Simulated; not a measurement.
**Molecular dynamics, with input and output: SiN2H4 (part 3 of 3)**

SiN2H4; UKS PBE0-D4/def2-SVP. It belongs to a series of runs on one base structure; here: dynamics from the last frame of an earlier run.

Geometry of the input (Å):
```
N  -1.1943  0.3396  -0.3341
Si -0.1810  -1.0873  -0.4414
N  1.2007  -0.3671  0.3060
H  -2.1801  0.3301  -0.6511
H  -0.8254  1.2799  -0.1849
H  1.1625  0.4620  0.9124
H  2.0588  -0.8931  0.4766
```

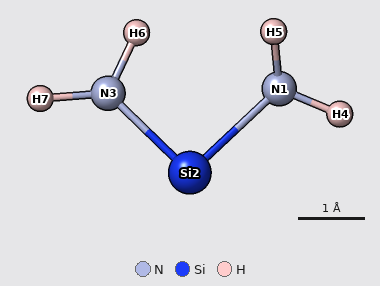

Fig. 1: The geometry at step 94 of the log (ball-and-stick view, seen on its broad side; atoms are numbered from 1 in the order of the input).

## Trajectory as extended XYZ, continued
```
7
Properties=species:S:1:pos:R:3:forces:R:3 step=33 time_fs=33.0 energy=-10911.30087 temperature=555.1
N    -1.2091    0.2788   -0.3888   -3.8559   1.3892  -1.2842
Si   -0.1888   -0.9658   -0.4015    1.8241  -3.7276  -0.3903
N     1.2448   -0.4741    0.3296    0.9632  -1.0003   0.3935
H    -1.9957   -0.1666   -0.9176    0.3768   1.0073   0.5543
H    -1.5740    1.0848    0.0767    0.2969   0.7772   0.4129
H     1.6545    0.4296    0.3226    0.4669   1.0779   0.2978
H     1.9426   -1.2203    0.3916   -0.0719   0.4764   0.0160
7
Properties=species:S:1:pos:R:3:forces:R:3 step=39 time_fs=39.0 energy=-10911.32641 temperature=607.1
N    -1.2344    0.3183   -0.4188   -1.5119   2.2267   1.2059
Si   -0.1756   -0.9819   -0.3857   -0.3448  -2.1676  -0.8484
N     1.2465   -0.4937    0.3151    3.4514   2.5112   1.1311
H    -2.0076   -0.0545   -0.9074   -1.2611  -0.6225  -1.1207
H    -1.7401    1.0053    0.1846    1.4955  -0.3075  -0.2386
H     1.6823    0.4729    0.4642   -1.2718  -1.5425  -0.1056
H     2.0527   -1.1265    0.3125   -0.5571  -0.0976  -0.0235
7
Properties=species:S:1:pos:R:3:forces:R:3 step=44 time_fs=44.0 energy=-10911.61281 temperature=1043.9
N    -1.2951    0.3767   -0.4408   -0.0045  -2.0087  -0.9655
Si   -0.1655   -1.0164   -0.3800   -1.0065   0.2071  -0.6987
N     1.2934   -0.4839    0.3187   -0.8742  -0.8663  -0.3146
H    -2.1087    0.0204   -1.0068    0.8487   0.7714   0.9839
H    -1.6021    0.9799    0.3041   -0.0508   0.4651   0.2451
H     1.5337    0.4207    0.6033    0.5788   1.7615   0.6200
H     2.0733   -1.1079    0.2482    0.5086  -0.3301   0.1298
7
Properties=species:S:1:pos:R:3:forces:R:3 step=50 time_fs=50.0 energy=-10911.37232 temperature=663.6
N    -1.3531    0.4175   -0.4650    2.4559  -2.2858   0.3303
Si   -0.1640   -1.0556   -0.3810   -0.7232   1.5742  -0.5813
N     1.3430   -0.4652    0.3260   -1.3149   0.0459  -0.2156
H    -2.2108    0.2421   -0.9905    0.0646   0.1462   0.6025
H    -1.4105    0.9879    0.3716   -0.4962   0.4025  -0.2153
H     1.4387    0.4460    0.8030    0.5672  -0.7384  -0.3967
H     2.1553   -1.0988    0.2280   -0.5534   0.8554   0.4761
7
Properties=species:S:1:pos:R:3:forces:R:3 step=56 time_fs=56.0 energy=-10911.25000 temperature=481.3
N    -1.3562    0.4096   -0.4756    2.8475  -0.5186   2.4329
Si   -0.1715   -1.0762   -0.3891   -0.4623   1.9505  -0.3697
N     1.3519   -0.4441    0.3246   -1.2696   1.3045   0.8554
H    -2.2925    0.4684   -0.8154   -0.7641  -0.7286  -0.5441
H    -1.3301    1.0906    0.3275    0.3048  -0.6321  -1.1102
H     1.5044    0.3793    0.9676   -0.4386  -0.9177  -1.1224
H     2.2185   -0.9708    0.3263   -0.2175  -0.4579  -0.1419
7
Properties=species:S:1:pos:R:3:forces:R:3 step=61 time_fs=61.0 energy=-10911.36001 temperature=655.7
N    -1.3203    0.3818   -0.4593   -0.1436  -1.1634   0.1940
Si   -0.1821   -1.0755   -0.3995   -0.1568   1.7418  -0.0748
N     1.3332   -0.4198    0.3275   -1.1542  -1.2886  -0.9411
H    -2.3410    0.4893   -0.6924    1.4229  -1.1494  -0.0951
H    -1.2033    1.1550    0.1664    0.7658   0.7727   0.5095
H     1.5014    0.3038    0.9742   -0.3283   1.7002   0.8447
H     2.1997   -0.9522    0.3796   -0.4059  -0.6132  -0.4373
7
Properties=species:S:1:pos:R:3:forces:R:3 step=67 time_fs=67.0 energy=-10911.76633 temperature=1279.6
N    -1.2561    0.3347   -0.4198    2.2613   0.3172   0.8906
Si   -0.1962   -1.0558   -0.4125    0.5114   0.6034   0.2204
N     1.2862   -0.3992    0.3252   -0.4494   0.0720   0.4508
H    -2.2270    0.2330   -0.6183   -0.7829   0.2921  -0.1337
H    -0.9101    1.2479   -0.0486   -0.9380  -0.8667  -0.4977
H     1.3773    0.4200    0.9943    0.0913  -1.4204  -1.1991
H     2.0707   -1.0840    0.3468   -0.6937   1.0025   0.2688
7
Properties=species:S:1:pos:R:3:forces:R:3 step=72 time_fs=72.0 energy=-10911.62174 temperature=1052.9
N    -1.1793    0.2930   -0.3739   -1.4153   0.9666  -0.0949
Si   -0.2030   -1.0341   -0.4216    1.6136  -1.9418   0.1948
N     1.2280   -0.3885    0.3194   -1.6626  -0.9167  -1.5536
H    -2.1573    0.0802   -0.5726    0.1936   1.0001  -0.0824
H    -0.8179    1.2380   -0.3173   -0.7216   0.2682   0.1086
H     1.2971    0.4091    0.8902    0.4685   1.1606   0.9285
H     1.9222   -1.0839    0.3702    1.5238  -0.5370   0.4990
7
Properties=species:S:1:pos:R:3:forces:R:3 step=78 time_fs=78.0 energy=-10911.35522 temperature=640.9
N    -1.1156    0.2784   -0.3218   -5.0607   2.8930  -0.6060
Si   -0.1940   -1.0321   -0.4315    1.0564  -4.2458  -0.6335
N     1.1488   -0.3893    0.2988    3.5761  -0.5366   1.3663
H    -2.1204    0.1439   -0.5626    0.9623   0.0929   0.1700
H    -0.9107    1.2234   -0.5713    0.5304   0.9168   0.2691
H     1.2907    0.4621    0.8350   -0.2985   0.1762  -0.1463
H     1.9467   -1.0270    0.5089   -0.7660   0.7034  -0.4195
7
Properties=species:S:1:pos:R:3:forces:R:3 step=83 time_fs=83.0 energy=-10911.47386 temperature=824.9
N    -1.1302    0.3272   -0.2875   -0.6351   2.6109  -0.9374
Si   -0.1768   -1.0662   -0.4446   -0.8852  -1.6442  -0.5523
N     1.1317   -0.3930    0.3011    2.4812   1.7217   1.5672
H    -2.0728    0.2188   -0.5624   -1.5728  -0.5030  -0.3151
H    -0.9275    1.2697   -0.6963    0.4691  -0.9054   0.8814
H     1.2239    0.5417    0.7432   -0.5019  -0.6569  -0.5091
H     1.9427   -0.9066    0.5795    0.6447  -0.6231  -0.1346
7
Properties=species:S:1:pos:R:3:forces:R:3 step=89 time_fs=89.0 energy=-10911.50490 temperature=875.5
N    -1.1843    0.4211   -0.2666   -0.6834  -3.0797  -0.4431
Si   -0.1645   -1.1234   -0.4649   -0.8957   1.6979   0.7072
N     1.1668   -0.3779    0.3313   -0.6363  -1.5498  -1.0586
H    -2.1622    0.2335   -0.5809    1.0303   0.6999   0.1308
H    -0.8021    1.2524   -0.6684    0.0578   0.8864  -0.3382
H     1.0500    0.5670    0.5809    0.2585   1.4159   0.7947
H     2.0045   -0.8492    0.5877    0.8688  -0.0705   0.2073
7
Properties=species:S:1:pos:R:3:forces:R:3 step=94 time_fs=94.0 energy=-10911.22980 temperature=450.3
N    -1.2278    0.4628   -0.2599    2.3373  -2.0801  -0.4542
Si   -0.1630   -1.1579   -0.4763   -0.4149   2.7617   1.2617
N     1.1977   -0.3744    0.3506   -0.4861   0.0868  -0.5169
H    -2.1653    0.3654   -0.6166   -0.3362   0.3103  -0.3772
H    -0.7313    1.2919   -0.6387   -0.7460  -0.4828   0.2104
H     0.9773    0.6364    0.5405    0.9244  -1.3745   0.2450
H     2.1414   -0.7565    0.5930   -1.2783   0.7786  -0.3689
7
Properties=species:S:1:pos:R:3:forces:R:3 step=100 time_fs=100.0 energy=-10911.15099 temperature=327.0
N    -1.2447    0.4594   -0.2637    2.0619  -1.2332  -0.7489
Si   -0.1660   -1.1683   -0.4762   -0.2963   3.1103   1.2247
N     1.2129   -0.3785    0.3547   -2.3837  -0.0670  -1.0844
H    -2.1452    0.5782   -0.7050   -0.5553  -0.6823  -0.1490
H    -0.7648    1.3231   -0.5798    0.1395  -0.5683   0.5257
H     1.0804    0.5842    0.6107   -0.4689   0.6266   0.2218
H     2.1601   -0.5554    0.5434    1.5027  -1.1861   0.0101
7
Properties=species:S:1:pos:R:3:forces:R:3 step=106 time_fs=106.0 energy=-10911.47582 temperature=828.7
N    -1.2266    0.4159   -0.2860   -0.4644  -1.8588  -1.1563
Si   -0.1733   -1.1415   -0.4616   -0.5878   2.3714   0.6638
N     1.2018   -0.3807    0.3424    0.2652  -0.1351  -0.3174
H    -2.1402    0.5929   -0.7848    1.2348  -0.8564   0.7494
H    -0.7222    1.2737   -0.4043    0.6051   0.6973   0.1943
H     1.0969    0.5553    0.7137   -0.2359   0.2820   0.1013
H     2.2038   -0.6046    0.4191   -0.8170  -0.5004  -0.2352
7
Properties=species:S:1:pos:R:3:forces:R:3 step=111 time_fs=111.0 energy=-10911.72448 temperature=1214.1
N    -1.1953    0.3546   -0.3195    2.9874  -0.2671   0.8578
Si   -0.1847   -1.0968   -0.4430   -0.4982   0.7065   0.0099
N     1.1896   -0.3783    0.3270   -0.2035   0.1050  -0.0503
H    -2.0581    0.4300   -0.7805   -1.4169   0.4452  -0.6610
H    -0.6380    1.2315   -0.1809   -1.2850  -0.7791  -0.2989
H     1.0650    0.5295    0.8087    0.7974  -0.7303  -0.3029
H     2.1194   -0.8012    0.2563   -0.3810   0.5199   0.4454
7
Properties=species:S:1:pos:R:3:forces:R:3 step=117 time_fs=117.0 energy=-10911.55941 temperature=956.8
N    -1.1329    0.2726   -0.3569   -2.6228   3.0683   0.0961
Si   -0.2018   -1.0396   -0.4214    1.3299  -3.6550  -0.9800
N     1.1703   -0.3805    0.3041   -0.5622  -0.0755  -0.0991
H    -2.0495    0.3202   -0.7882    0.0092   0.2004   0.2435
H    -0.7929    1.1423    0.0413   -0.3645   0.2690  -0.1429
H     1.2257    0.4181    0.8888    0.3940   0.9535   0.5858
H     1.9823   -0.9127    0.1984    1.8164  -0.7607   0.2966
7
Properties=species:S:1:pos:R:3:forces:R:3 step=122 time_fs=122.0 energy=-10911.27821 temperature=528.3
N    -1.1222    0.2567   -0.3838   -4.9459   5.1467   0.2259
Si   -0.2053   -1.0225   -0.4118    2.0810  -5.0599  -1.1874
N     1.1658   -0.3833    0.2907    4.3894  -0.0428   1.9756
H    -2.0780    0.2831   -0.7532    0.4197  -0.3151   0.0740
H    -1.0156    1.1081    0.1647    0.3717   0.0607  -0.1011
H     1.4537    0.3698    0.9635   -0.9020  -0.5570  -1.0269
H     2.0182   -1.0101    0.2569   -1.4138   0.7674   0.0399
7
Properties=species:S:1:pos:R:3:forces:R:3 step=128 time_fs=128.0 energy=-10911.75134 temperature=1251.4
N    -1.1977    0.3348   -0.4089    0.4703   1.0178   1.4082
Si   -0.1893   -1.0503   -0.4122    0.2256   0.2088  -0.2603
N     1.2256   -0.3896    0.3039    0.1298  -0.5770   0.1079
H    -2.1140    0.1773   -0.7374   -1.4611  -0.0567  -0.4981
H    -1.2001    1.1014    0.2974    0.1943  -0.6613  -0.8821
H     1.5354    0.3481    0.9157   -0.3572   0.6568   0.0462
H     1.9273   -1.0997    0.3333    0.7984  -0.5884   0.0783
7
Properties=species:S:1:pos:R:3:forces:R:3 step=133 time_fs=133.0 energy=-10911.55722 temperature=956.4
N    -1.2793    0.4142   -0.4205    0.1707  -3.6088  -1.3639
Si   -0.1719   -1.0764   -0.4157   -0.4238   2.6664   0.2937
N     1.2894   -0.4087    0.3210   -0.7842  -1.3549  -0.3552
H    -2.2289    0.1033   -0.7493    1.1111   0.8713   0.6610
H    -1.2964    1.0796    0.3167   -0.1869   0.8523   0.7242
H     1.4970    0.4418    0.8562    0.0551  -0.5325  -0.2909
H     1.9413   -1.2070    0.4076    0.0579   1.1062   0.3311
7
Properties=species:S:1:pos:R:3:forces:R:3 step=139 time_fs=139.0 energy=-10911.35718 temperature=642.6
N    -1.3549    0.4528   -0.4408    1.8208  -1.7967   0.9009
Si   -0.1556   -1.0794   -0.4170   -0.6925   2.5138   0.3845
N     1.3406   -0.4563    0.3302   -0.6871  -0.3185   0.1831
H    -2.3045    0.1689   -0.6718    0.0204  -0.1223  -0.1602
H    -1.4371    1.1199    0.3492    0.3730  -0.4186  -0.5886
H     1.4666    0.4932    0.7349    0.0757  -0.9849  -0.3136
H     2.0744   -1.1533    0.6086   -0.9103   1.1273  -0.4061
7
Properties=species:S:1:pos:R:3:forces:R:3 step=144 time_fs=144.0 energy=-10911.21399 temperature=421.8
N    -1.3839    0.4452   -0.4474    1.7495  -1.8576   0.5719
Si   -0.1486   -1.0583   -0.4146   -1.0738   1.5806   0.1396
N     1.3579   -0.5018    0.3325   -2.1961   0.6845  -0.7355
H    -2.3566    0.2037   -0.6436    0.2841  -0.4748  -0.3781
H    -1.4786    1.1215    0.3073    0.5806   0.2340   0.1046
H     1.4785    0.4440    0.6242   -0.0911   1.1517   0.2257
H     2.1217   -0.9934    0.7241    0.7468  -1.3184   0.0719
7
Properties=species:S:1:pos:R:3:forces:R:3 step=150 time_fs=150.0 energy=-10911.29396 temperature=554.5
N    -1.3757    0.3974   -0.4396    0.9346  -2.1942  -0.1625
Si   -0.1526   -1.0161   -0.4105   -1.4230   0.1171  -0.3054
N     1.3481   -0.5364    0.3313    0.6489   2.1177   0.9468
H    -2.3554    0.1185   -0.7112    1.5433   0.3525   0.3796
H    -1.3771    1.1436    0.2367   -0.0986   0.5150   0.2217
H     1.4577    0.4972    0.4989    0.0241  -1.2023  -0.0079
H     2.1754   -1.0142    0.7837   -1.6292   0.2943  -1.0723
```

## Key numbers

```json
{"quantity": "outcome", "value": "finished"}
{"quantity": "mean temperature over the second half", "value": "745 K"}
{"quantity": "trajectory", "value": "150 steps, 150 fs"}
{"quantity": "ensemble", "value": "nve"}
{"quantity": "temperature in the input", "value": "1500.0 K"}
{"quantity": "time step", "value": "1.0 fs"}
{"quantity": "potential energy (last step)", "value": "−10911.2940 eV"}
{"quantity": "mean-field energy (last step)", "value": "−10911.2036 eV"}
{"quantity": "largest force (length of the vector) (last step)", "value": "2.409 eV/Å"}
{"quantity": "hardware", "value": "1 thread of Arm Neoverse V2, 128 GiB of memory available, shared host"}
{"quantity": "wall time", "value": "5.8 min"}
{"quantity": "peak memory", "value": "0.15 GiB"}
```

So short a trajectory is not equilibrated.
